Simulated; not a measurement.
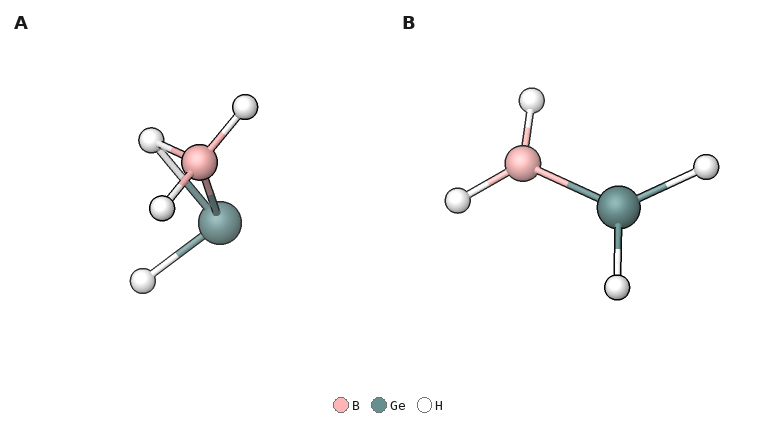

2 stationary structures of one formula. Charge 0, doublet. Geometries: PBE0-D4/def2-TZVP. Electronic energies: UHF-CCSD(T) (frozen core)/def2-TZVPP, without zero-point energy. No frequency run is at hand to confirm each as a minimum.

**Which is lowest in energy, and by how much?**

B is lowest (C2v); A lies 7.5 kcal/mol above it (C1).

Give E(B) − E(A) in kcal/mol at these levels too: ωB97M-V/def2-TZVPP; r2SCAN-D4/def2-TZVPP; PBE0-D4/def2-TZVPP; PBE-D4/def2-TZVPP; PBE0-D4/def2-TZVP; B3LYP-D4/def2-TZVPP; UHF-CCSD(T) (frozen core)/def2-TZVPP.

```tsv
level	E(B) − E(A) (kcal/mol)
ωB97M-V/def2-TZVPP	−5.2
r2SCAN-D4/def2-TZVPP	−5.5
PBE0-D4/def2-TZVPP	−5.1
PBE-D4/def2-TZVPP	−2.4
PBE0-D4/def2-TZVP	−5.1
B3LYP-D4/def2-TZVPP	−4.8
UHF-CCSD(T) (frozen core)/def2-TZVPP	−7.5
```

Run times: 14 timed runs behind this (inputs of 6 atoms) took 3.6 to 76 s of wall time each (median 7.3 s), on 2 threads of Intel Xeon at 2.5 GHz. The hosts were shared, so the times are rough. The program was a development build.
